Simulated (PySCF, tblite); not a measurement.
**C5H11B2F: geometry, infrared bands and NMR shifts**

Aim: predict the infrared bands and NMR shifts of C5H11B2F (`C[C@@H]1BCB(F)CC1`).

Computed with tblite 0.8.0 and PySCF 2.14.0, with density-fitted response routines of our own, on a single molecule in the gas phase. Atoms count from 0, in the outputs and in this text.

**1. Starting geometry**

19 atoms, charge 0, multiplicity 1; geometry from: force field or distance geometry start.

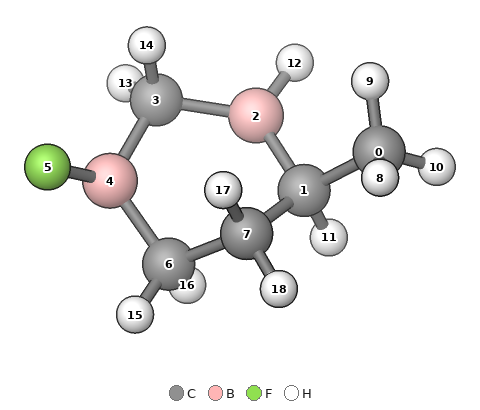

As it starts; carbon grey, boron pink, fluorine green, hydrogen white, atoms numbered; sticks join atoms by distance.

**2. Optimising the geometry with GFN2-xTB**

The job: settings as JSON, then the geometry in Å.

```
{"job": {"kind": "relax", "xc": "GFN2-xTB", "basis": "xTB"}, "charge": 0, "multiplicity": 1}
C      2.220900    -0.349500     0.201100
C      0.889300    -0.160300    -0.519800
B      0.381500     1.284100    -0.201300
C     -1.064600     1.601600     0.354600
B     -2.016300     0.323900     0.231600
F     -2.841900    -0.046000     1.357000
C     -1.417700    -0.885100    -0.631200
C     -0.068300    -1.193200     0.023700
H      2.212500    -1.312600     0.738700
H      2.340700     0.501300     0.909300
H      2.999800    -0.273500    -0.577000
H      1.044700    -0.312700    -1.596100
H      1.121400     2.205700    -0.274100
H     -1.536500     2.465000    -0.114800
H     -0.963200     1.815000     1.447700
H     -2.070400    -1.780700    -0.562700
H     -1.282700    -0.517900    -1.673000
H     -0.212100    -1.126300     1.111000
H      0.253200    -2.229400    -0.232100
```

The run is started by

```bash
OMP_NUM_THREADS=1 python probes_run.py task.json out
```

The driver reads the jobs from task.json and runs them one after another.

The log of the run:

```text
step      E/eV     max force
  0    -639.89847    2.752
  1    -640.21534    1.607
  2    -640.36331    1.909
  3    -640.42329    0.520
  4    -640.46869    0.408
  5    -640.49433    0.612
  6    -640.51441    0.481
  7    -640.52994    0.268
  8    -640.54128    0.248
  9    -640.55001    0.270
 10    -640.55734    0.225
 11    -640.56456    0.204
 12    -640.57323    0.270
 13    -640.58305    0.334
 14    -640.59230    0.252
 15    -640.59918    0.147
 16    -640.60412    0.140
 17    -640.60872    0.175
 18    -640.61349    0.178
 19    -640.61831    0.176
 20    -640.62351    0.196
 21    -640.62951    0.211
 22    -640.63636    0.247
 23    -640.64313    0.212
 24    -640.64842    0.143
 25    -640.65167    0.122
 26    -640.65382    0.118
 27    -640.65621    0.128
 28    -640.65932    0.141
 29    -640.66301    0.143
 30    -640.66719    0.170
 31    -640.67195    0.202
 32    -640.67722    0.195
 33    -640.68296    0.179
 34    -640.68947    0.170
 35    -640.69521    0.362
 36    -640.70292    0.305
 37    -640.70976    0.226
 38    -640.72301    0.242
 39    -640.72957    0.217
 40    -640.73619    0.258
 41    -640.73969    0.169
 42    -640.74365    0.111
 43    -640.74852    0.195
 44    -640.75106    0.185
 45    -640.75552    0.165
 46    -640.75902    0.144
 47    -640.76176    0.152
 48    -640.76417    0.190
 49    -640.76670    0.193
 50    -640.77008    0.164
 51    -640.77319    0.109
 52    -640.77567    0.085
 53    -640.77702    0.107
 54    -640.77935    0.105
 55    -640.78138    0.126
 56    -640.78334    0.131
 57    -640.78472    0.110
 58    -640.78658    0.105
 59    -640.78868    0.115
 60    -640.79287    0.141
 61    -640.79444    0.104
 62    -640.79682    0.097
 63    -640.79849    0.107
 64    -640.80059    0.094
 65    -640.80233    0.087
 66    -640.80387    0.074
 67    -640.80519    0.078
 68    -640.80648    0.077
 69    -640.80771    0.079
 70    -640.80899    0.072
 71    -640.81031    0.069
 72    -640.81159    0.083
 73    -640.81272    0.059
 74    -640.81365    0.063
 75    -640.81446    0.059
 76    -640.81531    0.080
 77    -640.81626    0.085
 78    -640.81727    0.077
 79    -640.81823    0.086
 80    -640.81919    0.084
 81    -640.82039    0.115
 82    -640.82248    0.165
 83    -640.82606    0.172
 84    -640.83132    0.204
 85    -640.83595    0.206
 86    -640.83932    0.312
 87    -640.84220    0.427
 88    -640.84726    0.131
 89    -640.85029    0.123
 90    -640.85901    0.145
 91    -640.86365    0.215
 92    -640.86836    0.178
 93    -640.87179    0.180
 94    -640.87433    0.157
 95    -640.87639    0.133
 96    -640.87955    0.068
 97    -640.88207    0.074
 98    -640.88348    0.094
 99    -640.88471    0.099
100    -640.88635    0.095
101    -640.88791    0.115
102    -640.88899    0.064
103    -640.88989    0.095
104    -640.89057    0.063
105    -640.89145    0.061
106    -640.89205    0.053
107    -640.89277    0.057
108    -640.89330    0.052
109    -640.89386    0.051
110    -640.89443    0.048
111    -640.89499    0.041
112    -640.89539    0.050
113    -640.89563    0.027
114    -640.89579    0.029
115    -640.89592    0.025
116    -640.89605    0.026
117    -640.89620    0.032
118    -640.89638    0.034
119    -640.89663    0.037
120    -640.89694    0.042
121    -640.89723    0.034
122    -640.89746    0.030
123    -640.89767    0.031
124    -640.89795    0.047
125    -640.89833    0.059
126    -640.89879    0.052
127    -640.89925    0.042
128    -640.89965    0.051
129    -640.89998    0.050
130    -640.90022    0.041
131    -640.90040    0.028
132    -640.90053    0.026
133    -640.90065    0.028
134    -640.90079    0.037
135    -640.90093    0.035
136    -640.90106    0.043
137    -640.90116    0.037
138    -640.90127    0.040
139    -640.90140    0.035
140    -640.90157    0.031
141    -640.90173    0.029
142    -640.90186    0.027
143    -640.90198    0.027
144    -640.90214    0.039
145    -640.90234    0.038
146    -640.90250    0.023
147    -640.90259    0.020
148    -640.90263    0.014
149    -640.90265    0.011
150    -640.90266    0.010
```

Along the way: (not every step is listed)

```tsv
step	energy from step 0 (eV)	largest force (eV/Å)
0	0.0000	2.7523
1	-0.3169	1.6071
2	-0.4648	1.9088
3	-0.5248	0.5203
4	-0.5702	0.4084
5	-0.5959	0.6120
6	-0.6159	0.4807
7	-0.6315	0.2680
8	-0.6428	0.2480
21	-0.7310	0.2110
34	-0.7910	0.1702
47	-0.8633	0.1522
60	-0.8944	0.1406
73	-0.9143	0.0588
86	-0.9409	0.3115
99	-0.9862	0.0985
112	-0.9969	0.0502
125	-0.9999	0.0593
138	-1.0028	0.0402
145	-1.0039	0.0378
146	-1.0040	0.0232
147	-1.0041	0.0197
148	-1.0042	0.0140
149	-1.0042	0.0107
150	-1.0042	0.0099
```

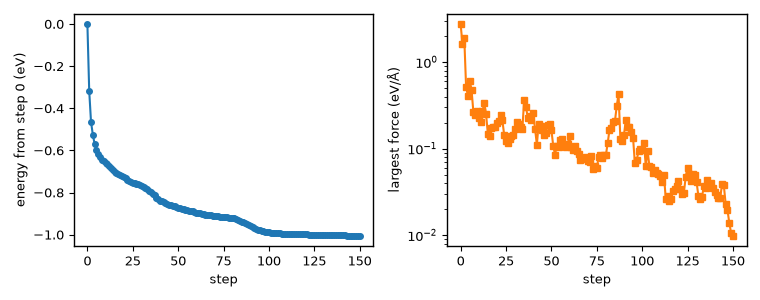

Energy and force, step by step.

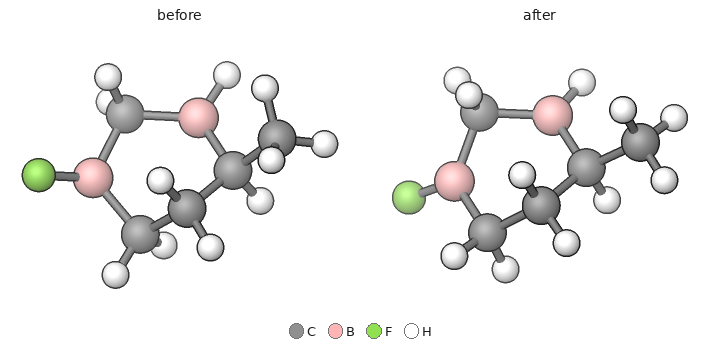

The geometry before (left) and after (right).

Distances of close pairs at the start and the end, largest changes first:

```tsv
bond	before (Å)	after (Å)	change (Å)
B4–F5	1.444	1.327	-0.117
C1–C7	1.510	1.537	+0.027
C0–H9	1.113	1.088	-0.025
C3–H14	1.118	1.094	-0.024
C3–B4	1.598	1.574	-0.023
C7–H18	1.115	1.093	-0.021
C1–B2	1.564	1.585	+0.021
B4–C6	1.601	1.582	-0.019
```

The final coordinates are the input of the step that follows.

**3. Infrared spectrum with GFN2-xTB**

The job: settings as JSON, then the geometry in Å.

```
{"job": {"kind": "ir", "xc": "GFN2-xTB", "basis": "xTB"}, "charge": 0, "multiplicity": 1}
C      2.322294    -0.335346     0.046944
C      0.875293    -0.104259    -0.413436
B      0.361718     1.373389    -0.159935
C     -1.027571     1.543653     0.554269
B     -2.008599     0.483284    -0.071985
F     -3.218732     0.833098    -0.489717
C     -1.495079    -0.996925    -0.291878
C     -0.047207    -1.182055     0.176805
H      2.657337    -1.337404    -0.215933
H      2.396659    -0.225193     1.126748
H      2.991664     0.385073    -0.415966
H      0.871836    -0.238894    -1.505290
H      0.988839     2.287829    -0.536717
H     -1.419432     2.558492     0.589022
H     -0.859926     1.222369     1.586811
H     -2.138574    -1.726489     0.206852
H     -1.561856    -1.237233    -1.357824
H     -0.012005    -1.118660     1.266962
H      0.313535    -2.175478    -0.103193
```

The log of the run:

```text
mode    cm-1     km/mol
  1      56.0      0.75
  2      95.5      1.71
  3     202.1      0.98
  4     219.6      0.49
  5     287.8      0.56
  6     298.8      2.77
  7     341.2      0.14
  8     347.2      8.44
  9     383.2      5.60
 10     463.4      1.12
 11     517.3      4.56
 12     629.0     15.83
 13     686.3      3.53
 14     731.2      2.03
 15     787.0     95.54
 16     814.1     74.67
 17     909.3     35.61
 18     911.6     70.80
 19     940.8     34.78
 20     950.3      5.20
 21     988.6     34.98
 22    1043.7     18.40
 23    1052.5     45.86
 24    1087.8     20.85
 25    1114.6    119.46
 26    1157.3     69.63
 27    1161.2     88.32
 28    1172.4     55.21
 29    1197.7     37.14
 30    1256.4     81.46
 31    1261.0    140.74
 32    1300.7     54.94
 33    1323.1    137.15
 34    1341.6      3.62
 35    1409.7      0.22
 36    1431.7      7.17
 37    1458.4     13.61
 38    1503.9      3.19
 39    1506.6      0.36
 40    1511.8      1.63
 41    2631.7    147.02
 42    2876.5     37.19
 43    2938.0      8.03
 44    2940.1     18.29
 45    2949.9     64.67
 46    2970.3     47.45
 47    2974.6     50.47
 48    3013.0     46.18
 49    3018.6     57.87
 50    3029.2     47.35
 51    3041.4     37.48
```

Which atoms move in the most intense modes:

```tsv
cm⁻¹	km/mol	atoms
787	95.5	C3 18 %, H14 16 %, B2 13 %, H13 11 %
814	74.7	B2 26 %, C6 11 %
1115	119.5	B4 26 %, C3 18 %, B2 16 %
1161	88.3	H13 26 %, B4 14 %, H15 12 %
1256	81.5	B4 20 %, H11 19 %, C1 11 %
1261	140.7	H11 26 %, B4 15 %, H17 14 %, C1 11 %
1323	137.2	C6 21 %, B4 19 %, H16 18 %, H17 13 %
2632	147.0	H12 92 %
```

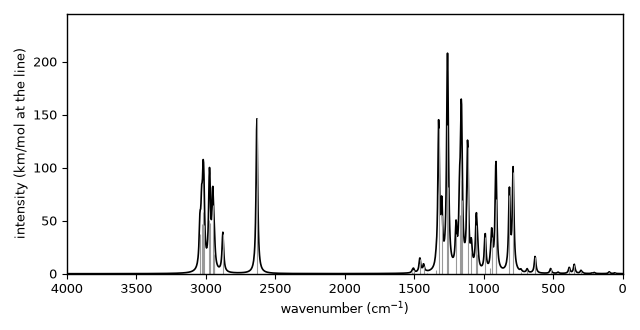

The infrared spectrum from these modes, unscaled. Lines are broadened to a width of 14 cm⁻¹ (Lorentzian).

**4. Shielding tensors: PBE0/pcSseg-1**

Settings changed since step 3:

```diff
@@ -1,2 +1,2 @@
-{"job": {"kind": "ir", "xc": "GFN2-xTB", "basis": "xTB"}, "charge": 0, "multiplicity": 1}
+{"job": {"kind": "nmr", "xc": "PBE0", "basis": "pcSseg-1"}, "charge": 0, "multiplicity": 1}
 C      2.322294    -0.335346     0.046944
```

Method: GIAO PBE0/pcSseg-1 NMR shielding, non-relativistic, gas phase.

The log of the run:

```text
coarse grid: 15512 points
cycle   1  E = -346.1877118363  dE =  7.939e-01  |g| = 6.204e-01  |ddm| = 3.759e+00
cycle   2  E = -346.1622676795  dE =  2.544e-02  |g| = 7.597e-01  |ddm| = 1.080e+00
cycle   3  E = -346.2734308975  dE = -1.112e-01  |g| = 7.443e-02  |ddm| = 6.010e-01
cycle   4  E = -346.2742252648  dE = -7.944e-04  |g| = 3.221e-02  |ddm| = 6.594e-02
cycle   5  E = -346.2744239172  dE = -1.987e-04  |g| = 5.521e-03  |ddm| = 2.691e-02
cycle   6  E = -346.2744299962  dE = -6.079e-06  |g| = 2.084e-03  |ddm| = 7.542e-03
final grid: 149152 points
cycle   7  E = -346.3241516614  dE = -7.382e-05  |g| = 1.017e-02  |ddm| = 3.970e-02
cycle   8  E = -346.3241406590  dE =  1.100e-05  |g| = 1.214e-02  |ddm| = 2.026e-02
cycle   9  E = -346.3241786066  dE = -3.795e-05  |g| = 8.869e-04  |ddm| = 1.127e-02
cycle  10  E = -346.3241787373  dE = -1.307e-07  |g| = 3.217e-04  |ddm| = 9.388e-04
cycle  11  E = -346.3241787526  dE = -1.530e-08  |g| = 7.423e-05  |ddm| = 2.235e-04
cycle  12  E = -346.3241787535  dE = -8.954e-10  |g| = 2.667e-05  |ddm| = 7.474e-05
converged SCF energy = -346.3241787535

GIAO shielding tensors (ppm)
atom      isotropic    diamagn.    paramagn.     s11        s22        s33       span
  0 C      168.894     245.363     -76.469    151.522    166.915    188.244     36.721
  1 C      146.575     251.864    -105.289    125.366    142.796    171.563     46.197
  2 B        9.436     192.021    -182.585    -65.904    -24.287    118.499    184.403
  3 C      151.638     258.892    -107.255    113.533    152.849    188.530     74.997
  4 B       38.178     190.477    -152.300    -30.877     63.334     82.075    112.953
  5 F      185.595     462.316    -276.721     13.163     88.585    455.038    441.875
  6 C      163.413     253.886     -90.473    155.790    165.918    168.531     12.741
  7 C      153.177     249.766     -96.589    140.447    150.328    168.756     28.309
  8 H       30.403      29.543       0.860     26.165     28.702     36.343     10.178
  9 H       30.985      30.183       0.802     26.842     29.315     36.798      9.956
 10 H       30.074      29.064       1.009     25.476     27.416     37.329     11.853
 11 H       30.794      33.240      -2.446     25.194     31.166     36.021     10.827
 12 H       23.591      30.916      -7.324     18.049     25.682     27.043      8.994
 13 H       29.444      30.048      -0.603     26.363     27.963     34.006      7.643
 14 H       30.575      32.194      -1.619     25.695     30.457     35.571      9.876
 15 H       30.453      29.936       0.516     25.466     29.055     36.838     11.371
 16 H       30.954      31.412      -0.458     26.065     29.986     36.811     10.746
 17 H       30.230      33.910      -3.680     26.922     29.591     34.178      7.256
 18 H       29.846      32.614      -2.768     24.617     29.822     35.097     10.480
```

Wall time 55 s (1 thread of Arm Neoverse N1, shared host); peak memory 0.85 GiB.

The references, computed at this level on geometries of the same kind, shield at (ppm): ¹H TMS 31.72, ¹³C TMS 186.9, ¹⁹F CFCl3 170.9, ¹¹B BF3·OEt2 100.1. Their shielding less the atom's gives the shift. The references are single molecules in the gas phase, so shifts against H2O, NH3, PH3, H3PO4 or CFCl3 are not on the usual liquid scales and can be off by tens of ppm. Atoms listed in one row are averaged.

```tsv
atoms	environment	σ (ppm)	δ (ppm)	δ scaled to CDCl3
C1	sp3 CH bonded to B	146.6	40.4	37.5
C3	sp3 CH2 bonded to 2 B	151.6	35.3	32.5
C7	sp3 CH2 in a ring	153.2	33.7	31.0
C6	sp3 CH2 bonded to B	163.4	23.5	21.0
C0	methyl carbon	168.9	18.0	15.7
H12	hydrogen on a boron bonded to 2 C, in a 6-membered ring	23.59	8.13	–
H13	hydrogen on an sp3 CH2 bonded to 2 B	29.44	2.27	2.25
H18	hydrogen on an sp3 CH2 in a ring	29.85	1.87	1.87
H17	hydrogen on an sp3 CH2 in a ring	30.23	1.49	1.51
H15	hydrogen on an sp3 CH2 bonded to B	30.45	1.26	1.30
H8, H9, H10	hydrogen on a methyl carbon	30.49	1.23	1.26
H14	hydrogen on an sp3 CH2 bonded to 2 B	30.57	1.14	1.18
H11	hydrogen on an sp3 CH bonded to B	30.79	0.92	0.98
H16	hydrogen on an sp3 CH2 bonded to B	30.95	0.76	0.82
B2	boron bonded to 2 C, H, in a 6-membered ring	9.4	90.6	–
B4	boron bonded to 2 C, F, in a 6-membered ring	38.2	61.9	–
F5	fluorine bonded to B	185.6	-14.6	–
```

The scaled column applies a straight-line fit of computed shieldings to shifts measured in CDCl3, and one for carbons that bear F (root-mean-square error 0.16 ppm for H, 1.9 ppm for C).

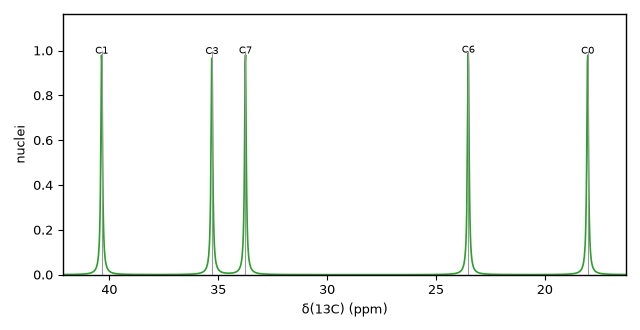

¹³C lines at the computed shifts, without couplings. Lines are broadened to a width of 0.09 ppm (Lorentzian).

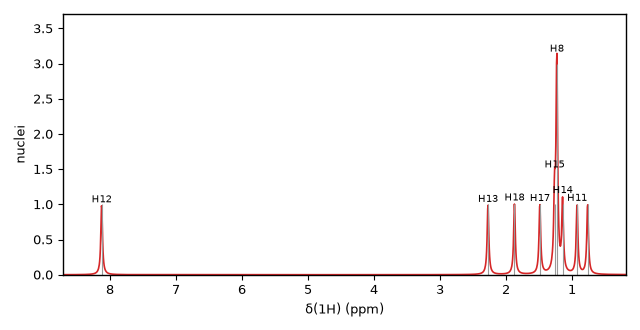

¹H lines at the computed shifts, without couplings. Lines are broadened to a width of 0.03 ppm (Lorentzian).

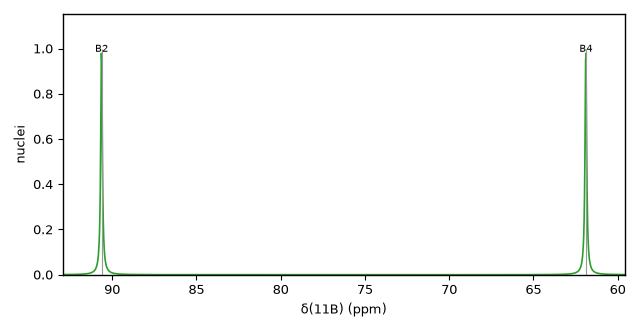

¹¹B lines at the computed shifts, without couplings. Lines are broadened to a width of 0.11 ppm (Lorentzian).

Charges from the same density, by scheme (e):

```tsv
atoms	Mulliken	IAO	Hirshfeld	ESP fit
C0	-0.21	-0.40	-0.11	-0.54
C1	-0.56	-0.24	-0.09	0.17
B2	0.39	0.20	0.18	0.35
C3	-0.66	-0.58	-0.22	-0.57
B4	0.62	0.55	0.26	0.61
F5	-0.28	-0.31	-0.14	-0.31
C6	-0.45	-0.44	-0.15	-0.45
C7	-0.17	-0.24	-0.07	0.10
```

ESP fit charges:

C0 -0.54; C1 0.17; B2 0.35; C3 -0.57; B4 0.61; F5 -0.31; C6 -0.45; C7 0.10; H8 0.13; H9 0.12; H10 0.12; H11 -0.01; H12 -0.16; H13 0.11; H14 0.15; H15 0.10; H16 0.10; H17 -0.02; H18 -0.01

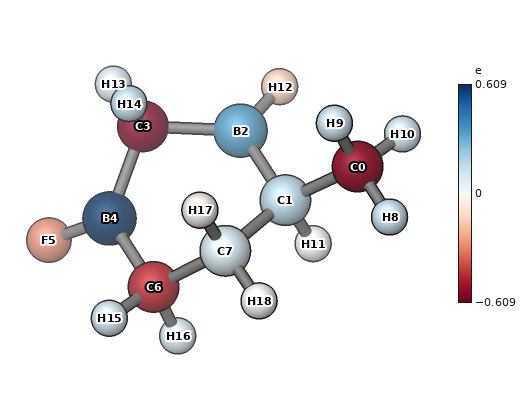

ESP fit charges, as colours on the atoms.

Mayer bond orders: C0–C1 1.05, C1–B2 0.94, B2–C3 1.01, C3–B4 1.01, B4–F5 1.16, B4–C6 0.99, C6–C7 1.04, C7–C1 1.02.

Ring of atoms C1, B2, C3, B4, C6, C7: NICS(0) 1.9, NICS(1) -2.2, NICS(1)zz 1.0 ppm (means of both faces; NICS(1) differs between them: -3.6 and -0.8).

The two faces differ (NICS(1)zz -3.1 and 5.0 ppm).

**5. Outcome**

| quantity | value |
| --- | --- |
| strongest single infrared mode (GFN2-xTB) | 2632 cm⁻¹, 147 km/mol |
| zero-point energy (GFN2-xTB) | 97.5 kcal/mol |
| ¹³C shifts against TMS (PBE0/pcSseg-1) | 40.4, 35.3, 33.7, 23.5, 18.0 ppm |
| ¹H shifts against TMS (PBE0/pcSseg-1, means over atoms taken as alike) | 8.13, 2.27, 1.87, 1.49, 1.26, 1.23, 1.14, 0.92, 0.76 ppm |
| ¹¹B shifts against BF3·OEt2 (PBE0/pcSseg-1) | 90.6, 61.9 ppm |
| ¹⁹F shifts against CFCl3 (PBE0/pcSseg-1) | -14.6 ppm |

What this shows: The optimisation took 150 steps and gained 1.004 eV; among the close pairs (by a distance rule), B4–F5 changed most, from 1.444 to 1.327 Å. No mode is imaginary among the 51: a minimum at this level. The strongest single mode, at 2632 cm⁻¹, moves mainly H12. Unscaled tight-binding wavenumbers are off by several per cent, some by more. Its intensities can rank the bands wrongly. At PBE0/pcSseg-1: The widest tensor belongs to F5: span 442 ppm, with a paramagnetic part of -277 ppm.
